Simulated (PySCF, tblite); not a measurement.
# C₃H₃NO: changes of charge, electronic excitations, EPR parameters, part 3 of 3

tblite 0.8.0 and PySCF 2.14.0. Atoms count from 0. Earlier steps stand in the parts before.

## (15) Single point (C₃H₃NO+ (doublet), [CH]1C=N[O+]=C1): wB97X-D3(BJ)/ma-def2-TZVP in N,N-dimethylformamide

Geometry: PBE0-D3(BJ)/def2-SVP.

The job: settings as JSON, then the geometry in Å.

```
{"job": {"kind": "sp", "xc": "wB97X", "basis": "ma-def2-TZVP", "d3": "d3bj", "grid": 2, "solvent": "N,N-dimethylformamide"}, "charge": 1, "multiplicity": 2}
C      0.059509     0.736629    -0.305210
C      1.101786    -0.085892     0.145279
N      0.652715    -1.254608     0.558437
O     -0.764336    -1.218275     0.377673
C     -1.105595    -0.090182    -0.111747
H      0.093056     1.751854    -0.707076
H      2.176020     0.112549     0.192007
H     -2.170275     0.088847    -0.307610
```

Output:

```text
final grid: 71944 points
cycle   1  E = -245.9454684408  dE = -1.303e-03  |g| = 3.067e-02  |ddm| = 1.488e-01
cycle   2  E = -245.9455173363  dE = -4.890e-05  |g| = 3.194e-02  |ddm| = 5.096e-02
cycle   3  E = -245.9459522115  dE = -4.349e-04  |g| = 3.983e-03  |ddm| = 1.934e-02
cycle   4  E = -245.9459811296  dE = -2.892e-05  |g| = 2.728e-03  |ddm| = 1.075e-02
cycle   5  E = -245.9459928408  dE = -1.171e-05  |g| = 1.433e-03  |ddm| = 3.930e-03
cycle   6  E = -245.9460029660  dE = -1.013e-05  |g| = 1.250e-03  |ddm| = 3.380e-03
cycle   7  E = -245.9460128265  dE = -9.860e-06  |g| = 6.427e-04  |ddm| = 4.689e-03
cycle   8  E = -245.9460172506  dE = -4.424e-06  |g| = 2.783e-04  |ddm| = 4.481e-03
cycle   9  E = -245.9460176875  dE = -4.369e-07  |g| = 1.235e-04  |ddm| = 1.363e-03
cycle  10  E = -245.9460177473  dE = -5.981e-08  |g| = 4.774e-05  |ddm| = 4.743e-04
cycle  11  E = -245.9460177548  dE = -7.418e-09  |g| = 1.646e-05  |ddm| = 1.683e-04
converged SCF energy = -245.9460177548
```

Run time: 12 s. Hardware: 1 thread of Arm Neoverse V1, shared host; peak memory 0.7 GiB.

## (16) Changes of charge: wB97X-D3(BJ)/ma-def2-TZVP

This step combines the energies above: geometries from PBE0-D3(BJ)/def2-SVP, zero-point and thermal terms from PBE0-D3(BJ)/def2-SVP.

The job: settings as JSON, then the geometry in Å.

```
{"job": {"kind": "rx", "dirs": [1], "geom": {"xc": "PBE0", "basis": "def2-SVP", "d3": "d3bj", "grid": 1}, "hess": 1, "level": {"xc": "wB97X", "basis": "ma-def2-TZVP", "d3": "d3bj", "solvents": ["N,N-dimethylformamide"]}}, "charge": 0, "multiplicity": 1}
C      0.002322     0.752460    -0.238375
C      1.085044    -0.113746     0.075280
N      0.669459    -1.302355     0.426337
O     -0.689042    -1.256854     0.355428
C     -1.081867    -0.045504    -0.036251
H      0.028843     1.789954    -0.558672
H      2.155252     0.091566     0.056123
H     -2.155664     0.104939    -0.127542
```

Output (the driver's rows laid out field by field):

```text
ionisation and electron attachment, wB97X-D3(BJ)/ma-def2-TZVP // PBE0-D3(BJ)/def2-SVP

row 1
  change                  oxidation
  charge                  1
  multiplicity            2
  vertical_ev             10.212
  vertical_s2             0.778
  formula                 C3H3NO
  smiles                  [CH]1C=N[O+]=C1
  kept                    yes
  pieces                  1
  point_group             Cs
  adiabatic_electronic_ev 9.973
  adiabatic_ev            9.8898
  free_energy_ev          9.8636
  s2                      0.779
  bonds_moved             0 4 1.361 1.442; 2 3 1.361 1.429; 3 4 1.332 1.276; 0 1 1.422 1.402
  spin_on                 0 C 0.482; 2 N 0.45; 4 C 0.275; 1 C -0.192
  charge_moved            4 C 0.224; 0 C 0.214; 2 N 0.211; 3 O 0.086
  vertical_back_ev        9.6991
  relaxation_parent_ev    0.2738
  relaxation_ion_ev       0.239
  reorganisation_ev       0.5128
  solution                solvent N,N-dimethylformamide, absolute_potential_v 7.2888, solvation_parent_kj -23.14, solvation_ion_kj -271.57
```

It took 4.5 min on 1 thread of Arm Neoverse V1, shared host; peak memory 0.7 GiB.

Energy taken up on oxidation, or given off on reduction (eV; adiabatic with zero-point energy):

```
                    change          product  vertical  adiabatic  free energy  reorganisation  ⟨S²⟩
oxidation (multiplicity 2)  [CH]1C=N[O+]=C1     10.21       9.89         9.86            0.51  0.78
```

On oxidation to multiplicity 2 charge changes most on C4 (+0.22 e), C0 (+0.21 e), N2 (+0.21 e); the spin sits on C0 (0.48), N2 (0.45), C4 (0.28); the bond C0–C4 goes from 1.361 to 1.442 Å; the absolute potential is 7.29 V in N,N-dimethylformamide.

## (17) Electronic excitations: TDDFT B3LYP/def2-SVPD

The job: settings as JSON, then the geometry in Å.

```
{"job": {"kind": "uv", "xc": "B3LYP", "basis": "def2-SVPD", "nstates": 6, "ntriplets": 0}, "charge": 0, "multiplicity": 1}
C      0.002322     0.752460    -0.238375
C      1.085044    -0.113746     0.075280
N      0.669459    -1.302355     0.426337
O     -0.689042    -1.256854     0.355428
C     -1.081867    -0.045504    -0.036251
H      0.028843     1.789954    -0.558672
H      2.155252     0.091566     0.056123
H     -2.155664     0.104939    -0.127542
```

With the program's defaults for keys left out, this is: TDDFT B3LYP/def2-SVPD, vertical, gas phase, core orbitals frozen in the response.

Output:

```text
coarse grid: 7272 points
cycle   1  E = -245.7892113940  dE =  8.866e-01  |g| = 3.675e-01  |ddm| = 4.348e+00
cycle   2  E = -245.7709864613  dE =  1.822e-02  |g| = 4.931e-01  |ddm| = 1.079e+00
cycle   3  E = -245.8161774170  dE = -4.519e-02  |g| = 1.175e-01  |ddm| = 5.021e-01
cycle   4  E = -245.8182425910  dE = -2.065e-03  |g| = 5.027e-02  |ddm| = 1.479e-01
cycle   5  E = -245.8188506999  dE = -6.081e-04  |g| = 9.781e-03  |ddm| = 7.438e-02
cycle   6  E = -245.8188717878  dE = -2.109e-05  |g| = 4.022e-03  |ddm| = 1.800e-02
cycle   7  E = -245.8188752476  dE = -3.460e-06  |g| = 1.011e-03  |ddm| = 5.231e-03
final grid: 71944 points
cycle   8  E = -245.8662273147  dE = -2.061e-05  |g| = 4.799e-03  |ddm| = 6.310e-02
cycle   9  E = -245.8662157926  dE =  1.152e-05  |g| = 8.986e-03  |ddm| = 1.352e-02
cycle  10  E = -245.8662321336  dE = -1.634e-05  |g| = 1.048e-03  |ddm| = 8.475e-03
cycle  11  E = -245.8662324048  dE = -2.712e-07  |g| = 1.288e-04  |ddm| = 1.397e-03
cycle  12  E = -245.8662324072  dE = -2.405e-09  |g| = 8.892e-05  |ddm| = 3.116e-04
cycle  13  E = -245.8662324091  dE = -1.986e-09  |g| = 1.422e-05  |ddm| = 1.268e-04
cycle  14  E = -245.8662324092  dE = -3.536e-11  |g| = 8.274e-06  |ddm| = 3.030e-05
converged SCF energy = -245.8662324092

Static polarisability (au): isotropic 42.292, principal 28.945 46.648 51.284

Singlet excitations
state   eV       nm        f      main configurations
  1   6.3666    194.7   0.00475   H-1->L 0.99
  2   6.5559    189.1   0.10810   H->L 0.85
  3   7.1135    174.3   0.02959   H-2->L 0.64, H->L+2 0.23, H->L 0.10
  4   7.2851    170.2   0.01612   H->L+1 0.99
  5   7.9259    156.4   0.00233   H->L+3 0.97
  6   8.1845    151.5   0.00218   H-1->L+2 0.97
```

Wall time 6.3 s (1 thread of Arm Neoverse V1, shared host); peak memory 0.54 GiB.

Frontier orbitals and where they lie:

```
orbital      eV                      atoms
 HOMO−3  -11.11   O3 57 %, C0 10 %, C4 9 %
 HOMO−2   -8.63  C1 31 %, O3 29 %, C0 16 %
 HOMO−1   -8.62  N2 65 %, O3 13 %, C1 12 %
   HOMO   -7.71  C4 28 %, N2 26 %, C0 26 %
   LUMO   -0.85  C4 24 %, N2 23 %, O3 18 %
 LUMO+1    0.58  C4 22 %, C0 22 %, H5 14 %
 LUMO+2    0.90  C0 29 %, C1 26 %, C4 13 %
```

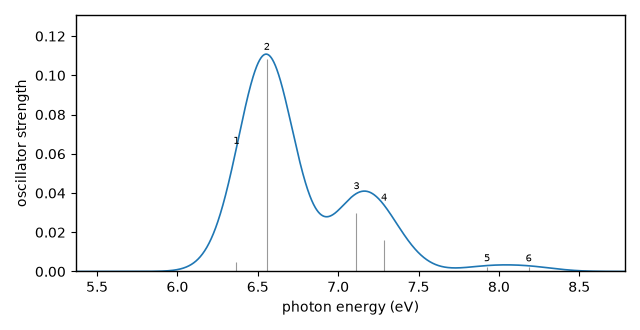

Absorption spectrum from the 6 singlet states computed; above the last one it falls off for lack of states. Lines are broadened to a width of 0.40 eV (Gaussian).

Further results of this job:

```
           property  computed
  dipole moment (D)      3.01
polarisability (Å³)      6.27
 HOMO–LUMO gap (eV)      6.86
      −ε(HOMO) (eV)      7.71
```

## (18) EPR parameters (C3H3NO+ (doublet), [CH]1C=N[O+]=C1): UKS B3LYP, pcH-1 on C H N O

The job: settings as JSON, then the geometry in Å.

```
{"job": {"kind": "epr", "basis": "pcH-1"}, "charge": 1, "multiplicity": 2}
C      0.059509     0.736629    -0.305210
C      1.101786    -0.085892     0.145279
N      0.652715    -1.254608     0.558437
O     -0.764336    -1.218275     0.377673
C     -1.105595    -0.090182    -0.111747
H      0.093056     1.751854    -0.707076
H      2.176020     0.112549     0.192007
H     -2.170275     0.088847    -0.307610
```

With the program's defaults for keys left out, this is: UKS B3LYP, pcH-1 on C H N O, non-relativistic, mean-field spin-orbit, GIAO.

Output:

```text
UKS, coarse grid
  cycle   1  E = -245.62404143  |g| = 3.73e-01
  cycle   2  E = -245.54352456  |g| = 6.16e-01
  cycle   3  E = -245.67282842  |g| = 1.35e-01
  cycle   4  E = -245.67884072  |g| = 3.62e-02
  cycle   5  E = -245.67943752  |g| = 1.51e-02
  cycle   6  E = -245.67958045  |g| = 6.25e-03
  cycle   7  E = -245.67960951  |g| = 4.63e-03
  cycle   8  E = -245.67962730  |g| = 2.33e-03
  cycle   9  E = -245.67963409  |g| = 5.65e-04
UKS, final grid
  cycle   1  E = -245.67963451  |g| = 7.01e-04
  cycle   2  E = -245.67963402  |g| = 1.56e-03
  cycle   3  E = -245.67963498  |g| = 1.68e-04
  cycle   4  E = -245.67963504  |g| = 2.05e-04
  cycle   5  E = -245.67963511  |g| = 9.62e-05
  cycle   6  E = -245.67963511  |g| = 2.41e-05
E = -245.67963511 Eh   <S^2> = 0.7715 (exact 0.7500)
g shifts (ppm)      1          2          3
  rmc          -176       -176       -176
  gc             44         -5         34
  oz_so        -569        -39       2176
  total        -701       -220       2034
hyperfine (MHz)  atom isotope    a_iso     a_fc   dipolar eigenvalues
    0   13C      35.55      35.55    -40.66    -38.16     78.81
    1   13C     -34.18     -34.18    -27.45     12.70     14.74
    2   14N      18.13      18.13    -22.36    -21.62     43.98
    3   17O      -3.39      -3.39     -5.45      0.99      4.46
    4   13C      17.61      17.61    -29.33    -26.87     56.20
    5    1H     -35.11     -35.11    -18.58     -3.73     22.31
    6    1H       8.05       8.05     -4.20     -0.10      4.31
    7    1H     -27.98     -27.98    -13.57     -4.19     17.76
```

Wall time 14 s (1 thread of Arm Neoverse V1, shared host); peak memory 0.57 GiB.

Principal g values 2.00162, 2.00210, 2.00435; g(iso) = 2.00269, against 2.00232 for a free electron.

Hyperfine couplings, nucleus by nucleus at this fixed geometry (no averaging over rotations):

```
nuclei  isotope  a(iso) (MHz)  a(iso) (G, at g = 2.0023)  largest dipolar term (MHz)
    C0      13C          35.6                       12.7                        78.8
    H5       1H         -35.1                      -12.5                        22.3
    C1      13C         -34.2                      -12.2                       -27.4
    H7       1H         -28.0                      -10.0                        17.8
    N2      14N          18.1                        6.5                        44.0
    C4      13C          17.6                        6.3                        56.2
    H6       1H           8.1                        2.9                         4.3
    O3      17O          -3.4                       -1.2                        -5.5
```

Mulliken spin populations:

```
atom  value (e)
  C0       0.49
  C1      -0.20
  N2       0.45
  O3      -0.02
  C4       0.31
  H5      -0.02
  H6       0.01
  H7      -0.01
```

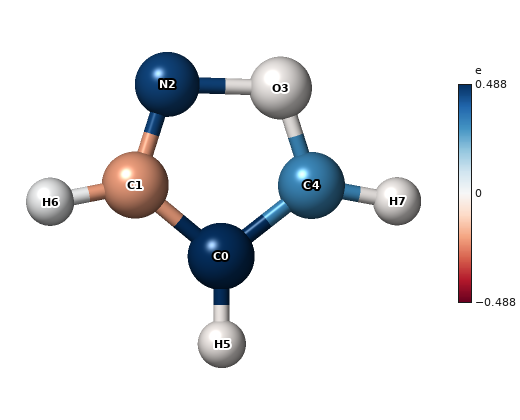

Mulliken spin populations, as colours on the atoms.

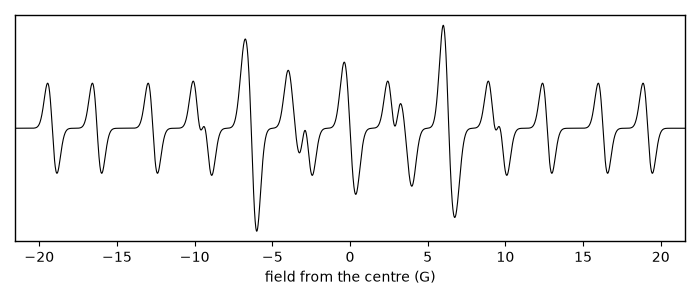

First-order isotropic spectrum (first derivative, main isotopes with spin only, couplings over 0.8 MHz, Gaussian width 0.3 G; couplings of the frozen geometry, rotation of groups not averaged beyond the rows shown).

## (19) Spectra of the species

The job: settings as JSON, then the geometry in Å.

```
{"job": {"kind": "rx", "dirs": [1], "geom": {"xc": "PBE0", "basis": "def2-SVP", "d3": "d3bj", "grid": 1}, "hess": 1, "level": {"xc": "wB97X", "basis": "ma-def2-TZVP", "d3": "d3bj", "solvents": ["N,N-dimethylformamide"]}, "spectra": true}, "charge": 0, "multiplicity": 1}
C      0.002322     0.752460    -0.238375
C      1.085044    -0.113746     0.075280
N      0.669459    -1.302355     0.426337
O     -0.689042    -1.256854     0.355428
C     -1.081867    -0.045504    -0.036251
H      0.028843     1.789954    -0.558672
H      2.155252     0.091566     0.056123
H     -2.155664     0.104939    -0.127542
```

Output:

```text
uv c1cnoc1 +0: TDDFT B3LYP/def2-SVPD, vertical, gas phase, core orbitals frozen in the response
epr [CH]1C=N[O+]=C1 +1: UKS B3LYP, pcH-1 on C H N O, non-relativistic, mean-field spin-orbit, GIAO
```

Wall time 20 s (1 thread of Arm Neoverse V1, shared host); peak memory 0.57 GiB.

This step only lists the spectra that were run on the species above.

## (20) Summary of results

This closing draws on all 3 parts.

| quantity | value |
| --- | --- |
| strongest single infrared mode (GFN2-xTB) | 989 cm⁻¹, 76 km/mol |
| zero-point energy (GFN2-xTB) | 35.5 kcal/mol |
| point group | Cs |
| rotational constants (main isotopes) | 9.92, 9.74, 4.91 GHz |
| surface potential, least and greatest | -1.66 V and 1.57 V |
| ionisation energy (wB97X-D3(BJ)/ma-def2-TZVP) | vertical 10.21 eV, adiabatic 9.89 eV |
| lowest singlet (B3LYP/def2-SVPD) | 6.37 eV (195 nm), f = 0.005 |
| brightest single state of those computed | state 2, 6.56 eV, f = 0.108 |

**Reading.** All 18 modes are real, so the xTB geometry is a minimum. The strongest single mode, at 989 cm⁻¹, is spread over several atoms, N2, O3, H6, H7 among them. GFN2-xTB is a fitted tight-binding method: band positions and strengths are rough. Its intensities can rank the bands wrongly. The optimisation took 6 steps and gained 0.030 eV; among the close pairs (by a distance rule), C1–H6 changed most, from 1.071 to 1.090 Å (PBE0/def2-SVP). At wB97X-D3(BJ)/ma-def2-TZVP, relaxation with the zero-point term after oxidation moves the energy taken up from 10.21 eV (vertical) to 9.89 eV (adiabatic, with zero-point energy). The lowest singlet, at 6.37 eV, is HOMO−1→LUMO 0.99 and is weak; of the 6 states computed, the strongest absorption comes from state 2 at 6.56 eV.
